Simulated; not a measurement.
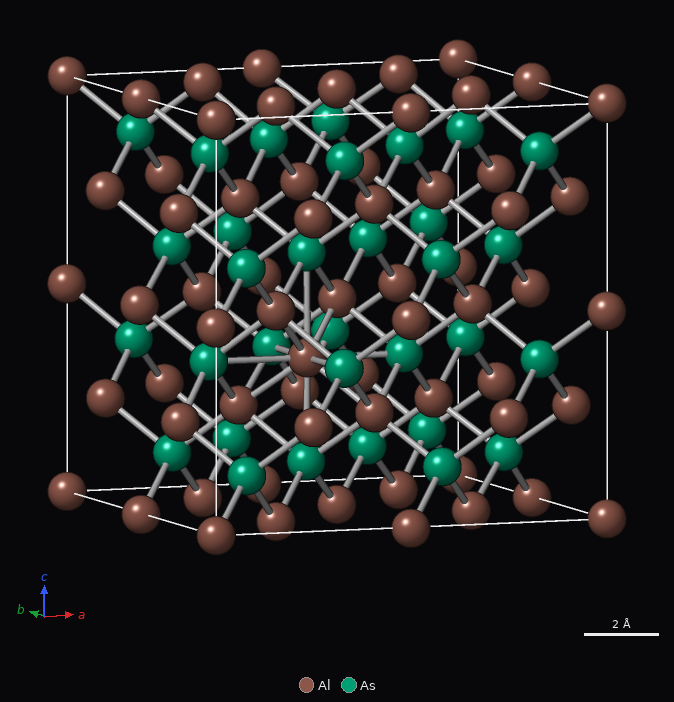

**Figure 1.** The starting structure (ball-and-stick view of the cell of the calculation, seen slightly off an axis). An atom can appear more than once, as a periodic image.

Geometry relaxation of Al₃₃As₃₂ (part 1 of 3)

The run: geometry relaxation of Al₃₃As₃₂ (defect cell, 65 atoms in the cell). Method and program: DFT, PBEsol, PAW, plane waves.

**Log**
```
Pseudopotentials: kind: paw
Functional definition: PBEsol
  exchange = pbesol_x
  correlation = pbesol_c
Crystal: 65 atoms, lattice volume = 1461.439 Å³
Basis set: ecut = 420 eV, 28425 PW (Γ), exchange–correlation on 160×160×160 points (8 copies of the dense FFT grid, shifted against one another)
Bands: 356, of which v1, the nominal top of the filled ones, is band 290 counted from 1 (289 counted from 0)
Symmetry: 1 space group operations
k-points: 1
Non-local potential: Al, projectors of the file, l = 0: 2, l = 1: 2, l = 2: 1
Non-local potential: As, projectors of the file, l = 0: 2, l = 1: 2, l = 2: 3, l = 3: 1
PAW form: soft (Blöchl's): semilocal exchange-correlation on the pseudo side does not see the compensation charge
PAW frozen core: Al, regenerated for the run's functional, and the local potential with it (the file was generated under x = pbe(κ = 0.804, μ = 0.2195149727645171), c = pbe(β = 0.06672455060314922))
PAW frozen core: As, regenerated for the run's functional, and the local potential with it (the file was generated under x = pbe(κ = 0.804, μ = 0.2195149727645171), c = pbe(β = 0.06672455060314922))
PAW one-centre angular grid: Al, 110 points (default); XC on 64 Gauss nodes
PAW one-centre angular grid: As, 590 points (default); XC on 64 Gauss nodes
Initial density: superposition of atomic densities (chi_scale 0.1, normalization cell)
Starting moments: Σ|m| = 1.001 μB on 11 of 65 sites
Initial wavefunctions: pseudopotential atomic-orbital guess
Functional: x = pbesol(κ = 0.804, μ = 0.12345679012345678), c = pbesol(β = 0.046)
SCF iter   1: F=—  HF=-171358.771921 eV  |F-HF|=—  |Δ(HF+E_count)|=         —  Δρ=1.90e-2 (↑1.90e-2 ↓1.90e-2)  dr2=2.84e1  dr2_m=6.85e-2  M=0.710 μB ∫|m|=0.733 μB  β_m=0.30  ethr=3.10e-3  ⟨swp⟩=6.0  Hψ=2736  notcnv=0  defer=8
preconditioner: auto → Resta (q_TF=auto, 2.338 Å⁻¹)  ε∞=4.3  [insulator: Δε(μ)=0.035 eV  Ē_g=8.619 eV  σ=0.010 eV  W_gap=0.71  n_scr=304 (ndim 8)  ℏωp=15.6 eV  f_vac=0.000  D(μ)=24.80/eV (n_scr^D=146)  ε∞_Penn≈4.3]
spin=Collinear: Resta preconditioning applied to the charge; magnetization (m = ρ↑ − ρ↓) channel mixes plain (no charge-response kernel on spin).
SCF iter   2: F=—  HF=-171354.735037 eV  |F-HF|=—  |Δ(HF+E_count)|=    4.04e0  Δρ=1.40e-2 (↑1.40e-2 ↓1.40e-2)  dr2=1.46e1  dr2_m=3.61e-2  M=0.881 μB ∫|m|=0.903 μB  β_m=0.30  ethr=3.10e-3  ⟨swp⟩=1.0  Hψ=820  notcnv=0  defer=99
SCF iter   3: F=—  HF=-171350.616126 eV  |F-HF|=—  |Δ(HF+E_count)|=    4.12e0  Δρ=3.46e-3 (↑3.46e-3 ↓3.46e-3)  dr2=7.98e-1  dr2_m=1.67e-2  M=0.630 μB ∫|m|=0.646 μB  β_m=0.30  ethr=2.52e-3  ⟨swp⟩=3.0  Hψ=866  notcnv=0  defer=110
SCF iter   4: F=—  HF=-171350.530959 eV  |F-HF|=—  |Δ(HF+E_count)|=   8.52e-2  Δρ=1.83e-3 (↑1.83e-3 ↓1.81e-3)  dr2=2.06e-1  dr2_m=1.06e-2  M=0.938 μB ∫|m|=0.965 μB  β_m=0.30  ethr=1.38e-4  ⟨swp⟩=4.0  Hψ=1432  notcnv=0  defer=114
SCF iter   5: F=—  HF=-171350.542312 eV  |F-HF|=—  |Δ(HF+E_count)|=   1.14e-2  Δρ=1.24e-3 (↑1.24e-3 ↓1.17e-3)  dr2=9.63e-2  dr2_m=5.82e-3  M=0.978 μB ∫|m|=1.011 μB  β_m=0.30  ethr=3.56e-5  ⟨swp⟩=2.0  Hψ=616  notcnv=0  defer=114
SCF iter   6: F=—  HF=-171350.554826 eV  |F-HF|=—  |Δ(HF+E_count)|=   1.25e-2  Δρ=5.97e-4 (↑5.97e-4 ↓5.26e-4)  dr2=7.43e-3  dr2_m=2.80e-3  M=0.980 μB ∫|m|=1.018 μB  β_m=0.30  ethr=1.66e-5  ⟨swp⟩=4.0  Hψ=794  notcnv=0  defer=114
Mixer restart at iter 6: flushing history
spin-set hold released at iteration 6 (site moments contracting): the magnetisation degrees of freedom join the quasi-Newton model from the next iteration; the mixer history was flushed
SCF iter   7: F=—  HF=-171350.557025 eV  |F-HF|=—  |Δ(HF+E_count)|=   2.20e-3  Δρ=4.54e-4 (↑4.54e-4 ↓3.94e-4)  dr2=4.67e-3  dr2_m=1.52e-3  M=0.985 μB ∫|m|=1.031 μB  β_m=0.65  ethr=1.28e-6  ⟨swp⟩=2.0  Hψ=810  notcnv=0  defer=114
SCF iter   8: F=—  HF=-171350.561981 eV  |F-HF|=—  |Δ(HF+E_count)|=   4.96e-3  Δρ=7.87e-5 (↑7.87e-5 ↓7.06e-5)  dr2=4.41e-4  dr2_m=2.63e-5  M=0.992 μB ∫|m|=1.071 μB  β_m=0.66  ethr=8.07e-7  ⟨swp⟩=2.5  Hψ=973  notcnv=0  defer=114
SCF iter   9: F=—  HF=-171350.562227 eV  |F-HF|=—  |Δ(HF+E_count)|=   2.46e-4  Δρ=3.66e-5 (↑3.66e-5 ↓3.18e-5)  dr2=9.31e-5  dr2_m=6.16e-6  M=0.993 μB ∫|m|=1.080 μB  β_m=0.83  ethr=7.62e-8  ⟨swp⟩=2.0  Hψ=1119  notcnv=0  defer=114
SCF iter  10: F=—  HF=-171350.562277 eV  |F-HF|=—  |Δ(HF+E_count)|=   4.92e-5  Δρ=8.95e-6 (↑8.95e-6 ↓6.34e-6)  dr2=1.38e-5  dr2_m=2.05e-7  M=0.992 μB ∫|m|=1.082 μB  β_m=0.77  ethr=3.89e-9  ⟨swp⟩=12.0  Hψ=3818  notcnv=0
SCF iter  11: F=-171350.562275 eV  HF=-171350.562275 eV  |F-HF|=1.16e-7  |Δ(HF+E_count)|=   1.18e-6  Δρ=3.09e-6 (↑3.09e-6 ↓2.59e-6)  dr2=6.14e-7  dr2_m=5.12e-8  M=0.992 μB ∫|m|=1.082 μB  ethr=2.39e-9  ⟨swp⟩=5.5  Hψ=2335  notcnv=0
SCF 1 converged in 11 iterations: F = -171350.562275 eV  dr2 = 6.14e-7
  greatest PAW one-centre occupation: 0.999 electrons in one spin orbital (limit 2), on the As atom at site 42 (counted from 0), in its partial waves of l = 2
relax step   1: F+E_penalty+E_count = -171350.56227522 eV  Δ(F+E_penalty+E_count) = +0.000e0 eV  max|allowed force component| = 1.295e0 eV/Å  Δτ_max = 0.0000 Å  (11 SCF iters, dr2 threshold 2.25e-5 eV, accepted)
Initial density: handed on by an earlier stage of this run
Starting moments: Σ|m| = 1.001 μB on 11 of 65 sites; this step starts from the density that it was given
Initial wavefunctions: those handed on with the density
iter 1 solved again at ethr=1.19e-4 eV; its pass at ethr=3.10e-3 eV (dr2=6.86e-1 eV) is discarded
SCF iter   1: F=—  HF=-171351.493572 eV  |F-HF|=—  |Δ(HF+E_count)|=         —  Δρ=2.55e-3 (↑2.55e-3 ↓1.93e-3)  dr2=6.85e-1  dr2_m=9.94e-3  M=0.688 μB ∫|m|=0.770 μB  β_m=0.30  ethr=1.19e-4  ⟨swp⟩=1.0  Hψ=2173  notcnv=0  defer=114
preconditioner: auto → Resta (q_TF=auto, 2.338 Å⁻¹)  ε∞=4.5  [insulator: Δε(μ)=1.020 eV  Ē_g=8.344 eV  σ=0.010 eV  W_gap=0.59  n_scr=304 (ndim 8)  ℏωp=15.6 eV  f_vac=0.001  D(μ)=69.01/eV (n_scr^D=618)  ε∞_Penn≈4.5]
spin=Collinear: Resta preconditioning applied to the charge; magnetization (m = ρ↑ − ρ↓) channel mixes plain (no charge-response kernel on spin).
SCF iter   2: F=—  HF=-171351.423453 eV  |F-HF|=—  |Δ(HF+E_count)|=   7.01e-2  Δρ=1.39e-3 (↑1.39e-3 ↓1.34e-3)  dr2=1.41e-1  dr2_m=1.29e-3  M=0.924 μB ∫|m|=0.972 μB  β_m=0.42  ethr=1.18e-4  ⟨swp⟩=2.5  Hψ=750  notcnv=0  defer=114
preconditioner: auto → Kerker (q_TF=auto, 2.338 Å⁻¹)  [metal: Δε(μ)=0.014 eV  Ē_g=8.331 eV  σ=0.010 eV  W_gap=0.33  n_scr=304 (ndim 8)  ℏωp=15.6 eV  f_vac=0.001  D(μ)=60.79/eV (n_scr^D=484)]
spin=Collinear: Kerker preconditioning applied to the charge; magnetization (m = ρ↑ − ρ↓) channel mixes plain (no charge-response kernel on spin).
SCF iter   3: F=—  HF=-171351.406076 eV  |F-HF|=—  |Δ(HF+E_count)|=   1.74e-2  Δρ=7.13e-4 (↑7.13e-4 ↓6.89e-4)  dr2=5.69e-2  dr2_m=1.74e-4  M=0.978 μB ∫|m|=1.029 μB  β_m=0.71  ethr=2.44e-5  ⟨swp⟩=4.0  Hψ=828  notcnv=0  defer=114
preconditioner: auto → Resta (q_TF=auto, 2.338 Å⁻¹)  ε∞=4.5  [insulator: Δε(μ)=0.031 eV  Ē_g=8.330 eV  σ=0.010 eV  W_gap=0.63  n_scr=304 (ndim 8)  ℏωp=15.6 eV  f_vac=0.001  D(μ)=39.71/eV (n_scr^D=256)  ε∞_Penn≈4.5]
spin=Collinear: Resta preconditioning applied to the charge; magnetization (m = ρ↑ − ρ↓) channel mixes plain (no charge-response kernel on spin).
SCF iter   4: F=—  HF=-171351.396295 eV  |F-HF|=—  |Δ(HF+E_count)|=   9.78e-3  Δρ=2.53e-4 (↑2.53e-4 ↓1.60e-4)  dr2=4.13e-3  dr2_m=1.72e-4  M=0.944 μB ∫|m|=0.987 μB  β_m=0.76  ethr=9.82e-6  ⟨swp⟩=2.5  Hψ=814  notcnv=0  defer=114
SCF iter   5: F=—  HF=-171351.396144 eV  |F-HF|=—  |Δ(HF+E_count)|=   1.51e-4  Δρ=1.50e-4 (↑1.50e-4 ↓5.35e-5)  dr2=1.21e-3  dr2_m=7.97e-5  M=0.964 μB ∫|m|=1.008 μB  β_m=0.77  ethr=7.14e-7  ⟨swp⟩=2.0  Hψ=1194  notcnv=0  defer=114
SCF iter   6: F=—  HF=-171351.396194 eV  |F-HF|=—  |Δ(HF+E_count)|=   4.92e-5  Δρ=6.43e-5 (↑6.43e-5 ↓2.00e-5)  dr2=2.06e-4  dr2_m=1.57e-5  M=0.978 μB ∫|m|=1.026 μB  β_m=0.86  ethr=2.09e-7  ⟨swp⟩=2.0  Hψ=1182  notcnv=0  defer=114
relax step   2: F+E_penalty+E_count = -171351.39622629 eV  Δ(F+E_penalty+E_count) = -8.340e-1 eV  max|allowed force component| = 4.314e-1 eV/Å  Δτ_max = 0.1313 Å  (8 SCF iters, dr2 threshold 1.00e-4 eV, accepted)
preconditioner: auto → Kerker (q_TF=auto, 2.338 Å⁻¹)  [metal: Δε(μ)=0.006 eV  Ē_g=8.329 eV  σ=0.010 eV  W_gap=0.14  n_scr=304 (ndim 8)  ℏωp=15.6 eV  f_vac=0.000  D(μ)=51.67/eV (n_scr^D=388)]
spin=Collinear: Kerker preconditioning applied to the charge; magnetization (m = ρ↑ − ρ↓) channel mixes plain (no charge-response kernel on spin).
relax step   3: F+E_penalty+E_count = -171351.49072497 eV  Δ(F+E_penalty+E_count) = -9.450e-2 eV  max|allowed force component| = 2.754e-1 eV/Å  Δτ_max = 0.0900 Å  (11 SCF iters, dr2 threshold 1.16e-5 eV, accepted)
preconditioner: auto → Kerker (q_TF=auto, 2.338 Å⁻¹)  [metal: Δε(μ)=0.018 eV  Ē_g=8.335 eV  σ=0.010 eV  W_gap=0.42  n_scr=304 (ndim 8)  ℏωp=15.6 eV  f_vac=0.000  D(μ)=41.36/eV (n_scr^D=256)]
spin=Collinear: Kerker preconditioning applied to the charge; magnetization (m = ρ↑ − ρ↓) channel mixes plain (no charge-response kernel on spin).
preconditioner: auto → Resta (q_TF=auto, 2.338 Å⁻¹)  ε∞=4.5  [insulator: Δε(μ)=0.027 eV  Ē_g=8.335 eV  σ=0.010 eV  W_gap=0.58  n_scr=304 (ndim 8)  ℏωp=15.6 eV  f_vac=0.000  D(μ)=33.18/eV (n_scr^D=202)  ε∞_Penn≈4.5]
spin=Collinear: Resta preconditioning applied to the charge; magnetization (m = ρ↑ − ρ↓) channel mixes plain (no charge-response kernel on spin).
relax step   4: F+E_penalty+E_count = -171351.50648964 eV  Δ(F+E_penalty+E_count) = -1.576e-2 eV  max|allowed force component| = 1.218e-1 eV/Å  Δτ_max = 0.0900 Å  (8 SCF iters, dr2 threshold 8.42e-6 eV, accepted)
preconditioner: auto → Resta (q_TF=auto, 2.338 Å⁻¹)  ε∞=4.5  [insulator: Δε(μ)=0.046 eV  Ē_g=8.332 eV  σ=0.010 eV  W_gap=0.82  n_scr=304 (ndim 8)  ℏωp=15.6 eV  f_vac=0.000  D(μ)=16.63/eV (n_scr^D=80)  ε∞_Penn≈4.5]
spin=Collinear: Resta preconditioning applied to the charge; magnetization (m = ρ↑ − ρ↓) channel mixes plain (no charge-response kernel on spin).
SCF iter   6: F=-171351.516570 eV  HF=-171351.516570 eV  |F-HF|=8.42e-8  |Δ(HF+E_count)|=   1.01e-6  Δρ=2.59e-6 (↑2.30e-6 ↓2.59e-6)  dr2=5.06e-7  dr2_m=6.56e-9  M=0.996 μB ∫|m|=1.125 μB  ethr=5.00e-10  ⟨swp⟩=10.0  Hψ=3019  notcnv=0
SCF 5 converged in 6 iterations: F = -171351.516570 eV  dr2 = 5.06e-7
  greatest PAW one-centre occupation: 0.999 electrons in one spin orbital (limit 2), on the As atom at site 41 (counted from 0), in its partial waves of l = 2
relax step   5: F+E_penalty+E_count = -171351.51656964 eV  Δ(F+E_penalty+E_count) = -1.008e-2 eV  max|allowed force component| = 5.959e-2 eV/Å  Δτ_max = 0.0476 Å  (6 SCF iters, dr2 threshold 2.90e-6 eV, accepted)
SCF iter   1: F=—  HF=-171351.514777 eV  |F-HF|=—  |Δ(HF+E_count)|=         —  Δρ=3.06e-4 (↑3.02e-4 ↓3.06e-4)  dr2=5.28e-3  dr2_m=9.47e-5  M=0.998 μB ∫|m|=1.133 μB  β_m=0.30  ethr=1.56e-5  ⟨swp⟩=4.0  Hψ=1128  notcnv=0  defer=120
preconditioner: auto → Resta (q_TF=auto, 2.338 Å⁻¹)  ε∞=4.5  [insulator: Δε(μ)=0.082 eV  Ē_g=8.331 eV  σ=0.010 eV  W_gap=0.97  n_scr=304 (ndim 8)  ℏωp=15.6 eV  f_vac=0.000  D(μ)=3.30/eV (n_scr^D=6)  ε∞_Penn≈4.5]
spin=Collinear: Resta preconditioning applied to the charge; magnetization (m = ρ↑ − ρ↓) channel mixes plain (no charge-response kernel on spin).
SCF iter   2: F=—  HF=-171351.514506 eV  |F-HF|=—  |Δ(HF+E_count)|=   2.71e-4  Δρ=2.27e-4 (↑2.26e-4 ↓2.27e-4)  dr2=2.68e-3  dr2_m=5.17e-5  M=0.998 μB ∫|m|=1.133 μB  β_m=0.65  ethr=9.12e-7  ⟨swp⟩=1.0  Hψ=820  notcnv=0  defer=120
SCF iter   3: F=—  HF=-171351.514862 eV  |F-HF|=—  |Δ(HF+E_count)|=   3.56e-4  Δρ=3.18e-5 (↑3.18e-5 ↓2.75e-5)  dr2=7.65e-5  dr2_m=1.16e-6  M=0.998 μB ∫|m|=1.136 μB  β_m=0.67  ethr=4.63e-7  ⟨swp⟩=2.0  Hψ=841  notcnv=0  defer=120
SCF iter   4: F=—  HF=-171351.515334 eV  |F-HF|=—  |Δ(HF+E_count)|=   4.72e-4  Δρ=1.12e-5 (↑1.12e-5 ↓9.25e-6)  dr2=8.96e-6  dr2_m=1.94e-7  M=0.998 μB ∫|m|=1.136 μB  β_m=0.78  ethr=1.32e-8  ⟨swp⟩=2.0  Hψ=1174  notcnv=0  defer=120
SCF iter   5: F=—  HF=-171351.515336 eV  |F-HF|=—  |Δ(HF+E_count)|=   1.54e-6  Δρ=3.87e-6 (↑3.87e-6 ↓3.13e-6)  dr2=1.38e-6  dr2_m=1.43e-8  M=0.998 μB ∫|m|=1.136 μB  β_m=0.78  ethr=1.55e-9  ⟨swp⟩=2.0  Hψ=1173  notcnv=0  defer=120
SCF iter   6: F=—  HF=-171351.515336 eV  |F-HF|=—  |Δ(HF+E_count)|=   6.16e-8  Δρ=1.23e-6 (↑1.23e-6 ↓1.20e-6)  dr2=1.77e-7  dr2_m=6.11e-10  M=0.998 μB ∫|m|=1.137 μB  β_m=0.84  ethr=2.39e-10  ⟨swp⟩=2.0  Hψ=1173  notcnv=0  defer=120
SCF iter   7: F=-171351.515336 eV  HF=-171351.515336 eV  |F-HF|=8.15e-10  |Δ(HF+E_count)|=   2.99e-8  Δρ=4.31e-7 (↑4.06e-7 ↓4.31e-7)  dr2=1.71e-8  dr2_m=2.29e-10  M=0.998 μB ∫|m|=1.137 μB  ethr=1.73e-11  ⟨swp⟩=11.0  Hψ=2922  notcnv=0
SCF 6 converged in 7 iterations: F = -171351.515336 eV  dr2 = 1.71e-8
  greatest PAW one-centre occupation: 0.999 electrons in one spin orbital (limit 2), on the As atom at site 57 (counted from 0), in its partial waves of l = 2
relax step   6: F+E_penalty+E_count = -171351.51533595 eV  Δ(F+E_penalty+E_count) = +1.234e-3 eV  max|allowed force component| = 8.781e-2 eV/Å  Δτ_max = 0.0413 Å  (7 SCF iters, rejected (line search))
```

The PBEsol relaxation behind this (65 atoms in its input) took 13 s of wall time on one NVIDIA H100 GPU, with 4 threads of AMD EPYC 7R13. Launch command: `dft run in.yaml --threads 4 --pin off --max-ram 42750MiB --runs-dir r --events-out ev --progress --plain --backend cuda --devices 0, --max-vram 37GiB`. The host was shared, and the program was a development build.
